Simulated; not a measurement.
**Single-point calculation, with input and output: Ti$_{7}$Al**

Ti$_{7}$Al (C2/m, 16 atoms in the cell), computed with DFT PBEsol, scalar-relativistic, plane waves, PAW, no spin polarisation.

The structure was built on a prototype by a generator; it need not be a known phase. Figures and captions count atoms from 1; the log counts them from 0 in places.

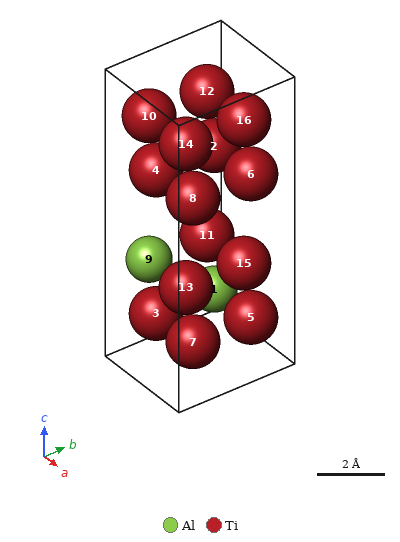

Fig. 1: The structure (spheres-only view of the cell of the calculation, seen slightly off an axis; atoms are numbered from 1 in the order of the input).

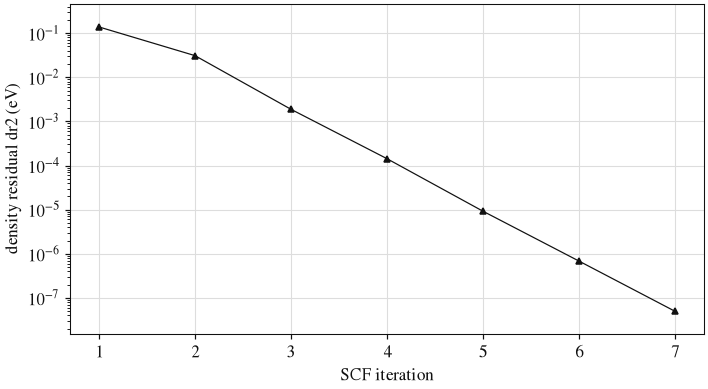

Fig. 2: Convergence of the self-consistent field: density residual dr2 against the SCF iteration. The residual falls at every step.

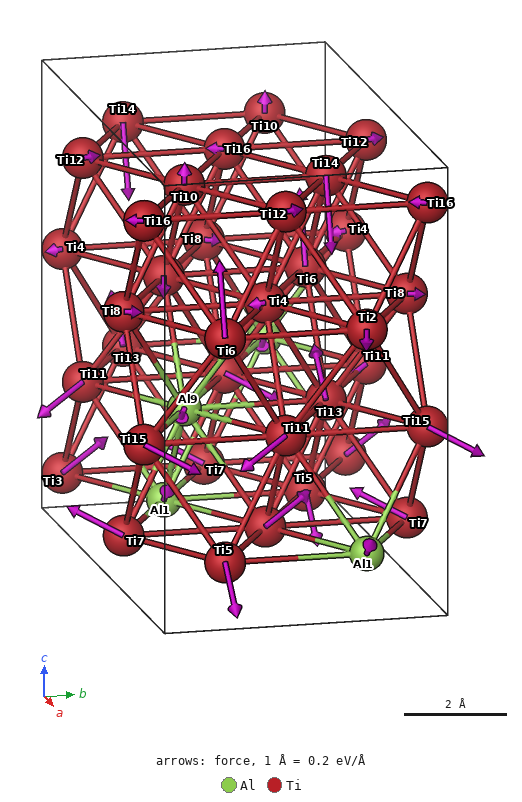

Fig. 3: Forces on the atoms as pink arrows (ball-and-stick view of the cell 2 times as large as that of the calculation, set on its symmetry axes, seen slightly off an axis; atoms are numbered from 1 in the order of the input). The largest act on Ti6, Ti14 (0.32 eV/Å); Ti5, Ti13 (0.27 eV/Å); Ti3, Ti7, Ti11, Ti15 (0.26 eV/Å); Al1, Al9 (0.12 eV/Å), among others. The geometry is not a stationary point of this energy.

The input that produced these results follows, with the program's output.

### Input
```yaml
crystal:
  lattice:
    - [-2.88637439, -4.9993471, 0.0]
    - [5.77274879, 0.0, 0.0]
    - [0.0, 0.0, 9.1581235]
  atoms:
    - { symbol: Al, position: [0.16666667, 0.83333333, 0.125] }
    - { symbol: Ti, position: [0.16666667, 0.83333333, 0.625] }
    - { symbol: Ti, position: [0.16666667, 0.33333333, 0.125] }
    - { symbol: Ti, position: [0.16666667, 0.33333333, 0.625] }
    - { symbol: Ti, position: [0.66666667, 0.83333333, 0.125] }
    - { symbol: Ti, position: [0.66666667, 0.83333333, 0.625] }
    - { symbol: Ti, position: [0.66666667, 0.33333333, 0.125] }
    - { symbol: Ti, position: [0.66666667, 0.33333333, 0.625] }
    - { symbol: Al, position: [0.33333333, 0.16666667, 0.375] }
    - { symbol: Ti, position: [0.33333333, 0.16666667, 0.875] }
    - { symbol: Ti, position: [0.33333333, 0.66666667, 0.375] }
    - { symbol: Ti, position: [0.33333333, 0.66666667, 0.875] }
    - { symbol: Ti, position: [0.83333333, 0.16666667, 0.375] }
    - { symbol: Ti, position: [0.83333333, 0.16666667, 0.875] }
    - { symbol: Ti, position: [0.83333333, 0.66666667, 0.375] }
    - { symbol: Ti, position: [0.83333333, 0.66666667, 0.875] }
basis:
  ecutwfc: 420
kpoints:
  mp_grid: { grid: [6, 6, 2] }
hamiltonian:
  xc: pbesol
scf:
  occupations: { method: gaussian, width: 0.1 }
output:
  forces: true
  stress: true
  eigenvalues: true
```

Run as:
```bash
dft run input.yaml --threads 4 --pin off --max-ram 10240MiB --backend cpu --events-out ev --progress --plain --runs-dir out
```

### Output
```
Engine: dft, x86_64-unknown-linux-gnu
Pseudopotentials: kind: paw
Pseudopotential: Al, paw, valence charge 3, recommended cutoff 420 eV (normal), Al.paw
Pseudopotential: Ti, paw, valence charge 12, recommended cutoff 420 eV (normal), Ti.paw
Functional definition: PBEsol
  exchange = pbesol_x
  correlation = pbesol_c
Crystal: 16 atoms, lattice volume = 264.303 Å³
Basis set: ecut = 420 eV, 5179 PW (Γ), exchange–correlation on 80×80×128 points (8 copies of the dense FFT grid, shifted against one another)
Bands: 105, of which v1, the nominal top of the filled ones, is band 87 counted from 1 (86 counted from 0)
Symmetry: 4 space group operations
Space group: C2/m (ITA 12), of the structure as read, at distance tolerance 6.4e-5 Å
k-points: 26 of 72
Non-local potential: Al, projectors of the file, l = 0: 2, l = 1: 2, l = 2: 1
Non-local potential: Ti, projectors of the file, l = 0: 3, l = 1: 2, l = 2: 3, l = 3: 1
PAW form: soft (Blöchl's): semilocal exchange-correlation on the pseudo side does not see the compensation charge
PAW frozen core: Al, regenerated for the run's functional, and the local potential with it (the file was generated under x = pbe(κ = 0.804, μ = 0.2195149727645171), c = pbe(β = 0.06672455060314922))
PAW frozen core: Ti, regenerated for the run's functional, and the local potential with it (the file was generated under x = pbe(κ = 0.804, μ = 0.2195149727645171), c = pbe(β = 0.06672455060314922))
PAW one-centre angular grid: Al, 110 points (default); XC on 64 Gauss nodes
PAW one-centre angular grid: Ti, 590 points (default); XC on 64 Gauss nodes
Initial density: superposition of atomic densities (neutral atoms: chi_scale 0, normalization atom), corrected by the library's trained network
Initial wavefunctions: pseudopotential atomic-orbital guess
Functional: x = pbesol(κ = 0.804, μ = 0.12345679012345678), c = pbesol(β = 0.046)
SCF iter   1: F=—  HF=-35685.277084 eV  |F-HF|=—  |Δ(HF+E_count)|=         —  Δρ=7.87e-3  dr2=1.38e-1  ethr=1.77e-3  ⟨swp⟩=6.8  Hψ=11233  notcnv=0
preconditioner: auto → Kerker (q_TF=auto, 2.545 Å⁻¹)  [metal: Δε(μ)=0.015 eV  Ē_g=2.705 eV  σ=0.100 eV  W_gap=0.08  n_scr=72 (ndim 8)  ℏωp=18.0 eV  f_vac=0.000  D(μ)=13.70/eV (n_scr^D=134)]
SCF iter   2: F=—  HF=-35685.243372 eV  |F-HF|=—  |Δ(HF+E_count)|=   3.37e-2  Δρ=3.60e-3  dr2=3.09e-2  ethr=7.92e-5  ⟨swp⟩=2.0  Hψ=4008  notcnv=0  defer=166
SCF iter   3: F=—  HF=-35685.235620 eV  |F-HF|=—  |Δ(HF+E_count)|=   7.75e-3  Δρ=7.40e-4  dr2=1.88e-3  ethr=1.78e-5  ⟨swp⟩=2.0  Hψ=3271  notcnv=0  defer=166
SCF iter   4: F=—  HF=-35685.235254 eV  |F-HF|=—  |Δ(HF+E_count)|=   3.66e-4  Δρ=1.64e-4  dr2=1.43e-4  ethr=1.08e-6  ⟨swp⟩=2.0  Hψ=3369  notcnv=0  defer=166
SCF iter   5: F=—  HF=-35685.235206 eV  |F-HF|=—  |Δ(HF+E_count)|=   4.74e-5  Δρ=4.61e-5  dr2=9.23e-6  ethr=8.20e-8  ⟨swp⟩=2.0  Hψ=3382  notcnv=0  defer=166
SCF iter   6: F=—  HF=-35685.235213 eV  |F-HF|=—  |Δ(HF+E_count)|=   6.97e-6  Δρ=1.47e-5  dr2=6.85e-7  ethr=5.30e-9  ⟨swp⟩=2.0  Hψ=3436  notcnv=0  defer=166
SCF iter   7: F=-35685.235213 eV  HF=-35685.235213 eV  |F-HF|=3.88e-8  |Δ(HF+E_count)|=   1.87e-7  Δρ=4.07e-6  dr2=4.99e-8  ethr=5.75e-11  ⟨swp⟩=9.5  Hψ=9935  notcnv=0
SCF 1 converged in 7 iterations: F = -35685.235213 eV  dr2 = 4.99e-8
  greatest PAW one-centre occupation: 0.999 electrons in one spin orbital (limit 2), on the Ti atom at site 13 (counted from 0), in its partial waves of l = 0
SCF converged after 7 iterations
Free energy (F): -35685.235213 eV
Harris-Foulkes:  -35685.235213 eV  (|F-HF|=3.88e-8)
Internal energy: -35685.164990 eV  (E = F + TS)
E sigma→0 (E₀):  -35685.200101 eV
Entropy (-TS):   -0.070223 eV (-4.389 meV/atom)
Fermi energy:    13.136420 eV
--- Per-component energies (eV) ---
  E_band       = -2154.504960
  E_kinetic    = 3871.295025
  E_local      = -12508.400683  (includes V_loc(G=0)·N_el)
  E_nonlocal   = 153.589300
  E_hartree    = 5245.862495
  E_xc         = -1437.076432
  E_vxc        = -1765.296960  (∫ρ·V_xc dr)
  E_paw        = -15226.469682  (= ΣΔE_a)
  E_vpaw       = -2397.412106  (= ΣTr[D̂ρ^β])
  E_aug_tail   = 0.001495  (compensation charges beyond the density's cutoff)
  E_ewald      = -15785.956167
  E_core_change = 1.989658  (= ΣΔE_core)
  E_smearing   = -0.070223  (= −TS)
  E_closure    = -0.000000  (closes the sum)
  Σ components = -35685.235213   (vs F -35685.235213, Δ=0.00e0)
--- Forces (eV/Å), atoms counted from 1 ---
  atom   1  Al     0.07820935    -0.04515419     0.08406125
  atom   2  Ti    -0.00682874     0.00394257    -0.09867038
  atom   3  Ti     0.02312304     0.23214956     0.11158051
  atom   4  Ti    -0.02923287    -0.07332107    -0.00485140
  atom   5  Ti     0.17303955    -0.09990443    -0.17995349
  atom   6  Ti    -0.08446663     0.04876683     0.30123184
  atom   7  Ti    -0.18948590    -0.13609992     0.11158051
  atom   8  Ti     0.04888147     0.06197695    -0.00485140
  atom   9  Al    -0.07820935     0.04515419    -0.08406125
  atom  10  Ti     0.00682874    -0.00394257     0.09867038
  atom  11  Ti    -0.02312304    -0.23214956    -0.11158051
  atom  12  Ti     0.02923287     0.07332107     0.00485140
  atom  13  Ti    -0.17303955     0.09990443     0.17995349
  atom  14  Ti     0.08446663    -0.04876683    -0.30123184
  atom  15  Ti     0.18948590     0.13609992    -0.11158051
  atom  16  Ti    -0.04888147    -0.06197695     0.00485140
  max |Σ_I F_I| component: 4.86e-17 eV/Å
--- Stress (GPa, compression-positive) ---
       -0.398816       0.431006      -0.544593
        0.431006       0.098867       0.314421
       -0.544593       0.314421      -0.053389
  P = ⅓ Tr σ = -0.1178 GPa (-1.178 kbar)
--- Band table (eV; the first three rows and the last of 26) ---
  k-point 0: bands = ["-43.2858", "-43.2150", "-43.2116", "-43.1646", "-43.1576", "-43.1523", "-43.1394", "-43.1358", "-43.1298", "-43.1165", "-43.1081", "-43.1073", "-43.0942", "-43.0796", "-20.0147", "-19.9521", "-19.9516", "-19.9303", "-19.9046", "-19.8892", "-19.8881", "-19.8270", "-19.8152", "-19.7756", "-19.6987", "-19.6844", "-19.6806", "-19.6758", "-19.6746", "-19.6680", "-19.5841", "-19.5445", "-19.4974", "-19.4764", "-19.4510", "-19.4227", "-19.4203", "-19.4188", "-19.4094", "-19.4093", "-19.4055", "-19.3998", "-19.3922", "-19.3910", "-19.3549", "-19.3548", "-19.3470", "-19.3162", "-19.2835", "-19.2770", "-19.2738", "-19.2694", "-19.2650", "-19.2466", "-19.2124", "-19.2093", "5.6820", "7.5283", "8.1065", "9.7191", "9.9941", "10.5160", "10.5605", "10.5668", "10.6421", "10.6770", "10.7000", "10.7049", "11.0436", "11.1191", "11.2204", "11.2342", "11.3129", "11.3594", "11.6568", "11.7753", "11.8345", "12.0867", "12.3238", "12.4006", "12.4541", "12.6183", "12.6611", "12.7523", "12.8638", "13.5439", "13.5641", "13.6841", "13.7249", "13.7438", "13.8924", "13.8990", "13.9752", "14.0077", "14.0639", "14.0892", "14.1007", "14.1111", "14.1952", "14.2307", "14.2474", "14.3033", "14.4852", "14.5307", "14.5756"]
  k-point 1: bands = ["-43.2652", "-43.2637", "-43.1709", "-43.1656", "-43.1586", "-43.1561", "-43.1413", "-43.1366", "-43.1342", "-43.1177", "-43.1092", "-43.1030", "-43.0945", "-43.0811", "-19.9550", "-19.9510", "-19.9460", "-19.9291", "-19.9064", "-19.8989", "-19.8747", "-19.8540", "-19.8241", "-19.8151", "-19.7954", "-19.7291", "-19.7131", "-19.6975", "-19.5665", "-19.5658", "-19.5607", "-19.5391", "-19.5012", "-19.4845", "-19.4695", "-19.4497", "-19.4444", "-19.4341", "-19.3928", "-19.3869", "-19.3784", "-19.3761", "-19.3755", "-19.3684", "-19.3657", "-19.3388", "-19.3322", "-19.3148", "-19.3099", "-19.3003", "-19.2930", "-19.2871", "-19.2557", "-19.2535", "-19.2150", "-19.2137", "5.8281", "6.9089", "8.8135", "9.5533", "10.0434", "10.4654", "10.5332", "10.5530", "10.5686", "10.5693", "10.8430", "10.8616", "10.9631", "11.0579", "11.1149", "11.1307", "11.6143", "11.7092", "11.8733", "11.9045", "11.9834", "12.0930", "12.1018", "12.1738", "12.2484", "12.3861", "12.4719", "12.6043", "12.7387", "13.4729", "13.6817", "13.6923", "13.7383", "13.7697", "13.9018", "13.9151", "13.9544", "14.0003", "14.0713", "14.0765", "14.1441", "14.1639", "14.1875", "14.2939", "14.3039", "14.3258", "14.4357", "14.4566", "14.5483"]
  k-point 2: bands = ["-43.2785", "-43.2106", "-43.2068", "-43.1734", "-43.1577", "-43.1531", "-43.1404", "-43.1366", "-43.1298", "-43.1214", "-43.1085", "-43.1074", "-43.0942", "-43.0795", "-19.9983", "-19.9277", "-19.9263", "-19.9116", "-19.8874", "-19.8660", "-19.8607", "-19.8160", "-19.7874", "-19.7595", "-19.7117", "-19.6921", "-19.6852", "-19.6757", "-19.6593", "-19.6583", "-19.5986", "-19.5345", "-19.5150", "-19.4838", "-19.4751", "-19.4520", "-19.4318", "-19.4231", "-19.4193", "-19.4127", "-19.4078", "-19.3906", "-19.3825", "-19.3698", "-19.3676", "-19.3541", "-19.3538", "-19.3252", "-19.3033", "-19.2965", "-19.2879", "-19.2831", "-19.2702", "-19.2526", "-19.2453", "-19.2182", "5.8484", "7.6280", "8.2663", "9.5425", "10.0566", "10.4603", "10.4880", "10.5209", "10.5914", "10.7651", "10.7862", "10.8308", "10.8639", "11.0329", "11.1420", "11.4495", "11.4568", "11.5753", "11.7450", "11.8420", "11.9446", "12.0960", "12.4124", "12.4795", "12.4887", "12.6333", "12.6895", "12.7431", "12.9651", "13.3516", "13.4874", "13.5422", "13.5608", "13.7348", "13.7483", "13.7712", "13.7869", "13.8177", "13.9950", "14.0134", "14.0640", "14.0797", "14.1582", "14.2032", "14.2595", "14.2767", "14.2804", "14.3870", "14.4469"]
  k-point 25: bands = ["-43.2355", "-43.2207", "-43.1925", "-43.1906", "-43.1721", "-43.1556", "-43.1410", "-43.1387", "-43.1326", "-43.1209", "-43.1092", "-43.1028", "-43.0957", "-43.0913", "-19.8815", "-19.8689", "-19.8522", "-19.8450", "-19.8401", "-19.8110", "-19.7955", "-19.7879", "-19.7587", "-19.7271", "-19.6950", "-19.6716", "-19.6503", "-19.6393", "-19.6050", "-19.6020", "-19.5601", "-19.5430", "-19.5372", "-19.5361", "-19.5214", "-19.5096", "-19.4886", "-19.4796", "-19.4750", "-19.4694", "-19.4398", "-19.4262", "-19.4158", "-19.3982", "-19.3916", "-19.3731", "-19.3642", "-19.3573", "-19.3371", "-19.3321", "-19.3102", "-19.2968", "-19.2955", "-19.2908", "-19.2805", "-19.2620", "6.6311", "7.8164", "8.6896", "9.0599", "9.4883", "9.9629", "10.3299", "10.5344", "10.8853", "11.0464", "11.1206", "11.2813", "11.3831", "11.4199", "11.5916", "11.7333", "11.7849", "11.9426", "11.9805", "12.0057", "12.0833", "12.1698", "12.2622", "12.2986", "12.3985", "12.4829", "12.5540", "12.6794", "12.7949", "12.9775", "13.0512", "13.0803", "13.2050", "13.3157", "13.3911", "13.5262", "13.5507", "13.6497", "13.7102", "13.7688", "13.8080", "13.9048", "14.0452", "14.1573", "14.2127", "14.2897", "14.3197", "14.3407", "14.4118"]
```

### Key numbers

- outcome: converged
- space group (tolerance 0.01 Å): C2/m (12)
- electrons treated: 174
- free energy: −35685.2352 eV
- Fermi energy: 13.136 eV
- gap on the k-point mesh: none (metallic)
- pressure: −0.12 GPa
- largest force (length of the vector): 0.317 eV/Å
- hardware: 4 threads of AMD EPYC (Zen 4), 24 GiB of memory available, shared host
- wall time: 6 s (CPU time 23 s)
- peak memory: 1.3 GiB
